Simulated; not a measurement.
Consider (MgO)1(LiF)2 [001] superlattice, started as rocksalt type, space group I4/mmm.

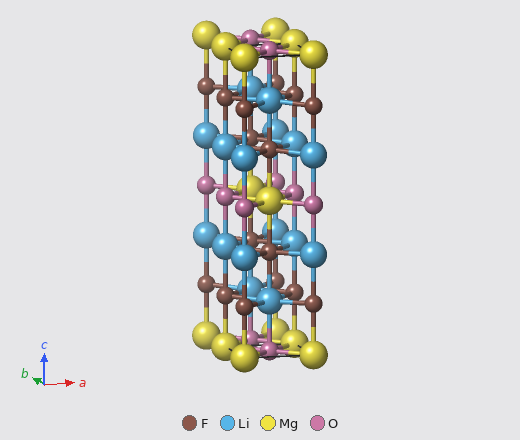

The structure (fluorine brown, lithium blue, magnesium yellow, oxygen pink). 1×2×1 conventional cells are drawn. Some periodic images of atoms are drawn too.

It takes space group I4/mmm (No. 139, tetragonal). Conventional cell: a = 2.933 Å, b = 2.933 Å, c = 12.460 Å, α = 90.00°, β = 90.00°, γ = 90.00°. Nearest to F lie 5 Li at 2.04 to 2.07 Å and 1 Mg at 2.13 Å. Li has 5 F at 2.04 to 2.07 Å and 1 O at 2.06 Å nearest. Nearest to Mg lie 4 O at 2.07 Å and 2 F at 2.13 Å. Nearest to O lie 2 Li at 2.06 Å and 4 Mg at 2.07 Å. Farther neighbours and most contacts between anions are not listed.

```yaml
crystal:
  lattice:
    - [2.07382, 2.07382, 0.00000]
    - [-2.07382, 2.07382, 0.00000]
    - [2.07382, 0.00000, 6.22982]
  atoms:
    - { symbol: F, position: [0.82936, 0.17064, 0.34129] }
    - { symbol: F, position: [0.17064, 0.82936, 0.65871] }
    - { symbol: Li, position: [0.33428, 0.66572, 0.33144] }
    - { symbol: Li, position: [0.66572, 0.33428, 0.66856] }
    - { symbol: Mg, position: [0.00000, 0.00000, 0.00000] }
    - { symbol: O, position: [0.50000, 0.50000, 0.00000] }
```

Method: DFT PBE, scalar-relativistic, plane waves, PAW. Run with cutoff 420 eV, 8×8×8 k-mesh, fixed occupations. The starting cell was built on a prototype and not taken from a measurement, so the phase need not exist.

Activity x (w_L - w)^4 (n + 1)/w, 532 nm, 300 K; modes without the macroscopic field alone.

Give the Raman spectrum at this level of theory.

6 atoms give 15 optical modes at Γ; symmetry groups them and decides which can show, and 4 distinct lines are stronger than 1 % of the strongest. The crystal has an inversion centre, so only even (g) modes are Raman active. The Raman spectrum is led by the line at 309 cm⁻¹ (A1g), followed by 504 (A1g) and 218 (Eg).

Lines of the Raman spectrum (strongest = 100):

| position (cm⁻¹) | label | relative intensity |
| --- | --- | --- |
| 207 | Eu | 0.0 |
| 218 | Eg | 6.5 |
| 261 | Eu | 0.0 |
| 273 | Eg | 2.2 |
| 279 | A2u | 0.0 |
| 309 | A1g | 100 |
| 337 | A2u | 0.0 |
| 449 | Eu | 0.0 |
| 501 | A2u | 0.0 |
| 504 | A1g | 10 |

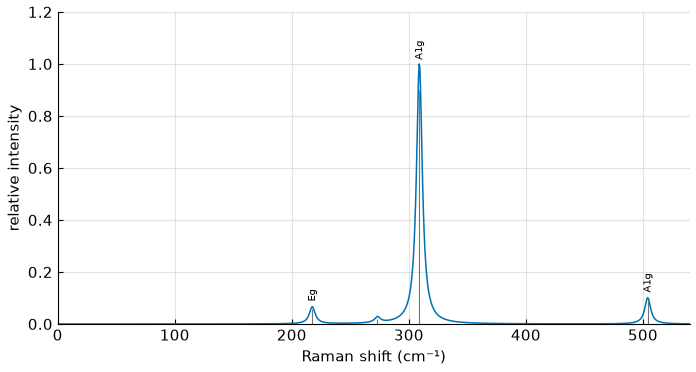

The Raman spectrum, broadened with Lorentzians of width 6 cm⁻¹; bars mark the lines.

Measured cost: 3.3 min on 8 threads of Arm Neoverse V2, shared host (DFPT phonons and Raman tensors, PBE, Li2MgOF2, 6 atoms, k-mesh 8×8×8, cutoff 420 eV).

[Logs are printed without paths, hosts, clocks, repeated set-up lines and the standing remarks that a program may print on its own settings, such as how far it seeks lower states.]

[Hosts, paths, dates, database ids (printed as entryN), source tags and the programs' standing remarks are cut or masked in the printed files.]
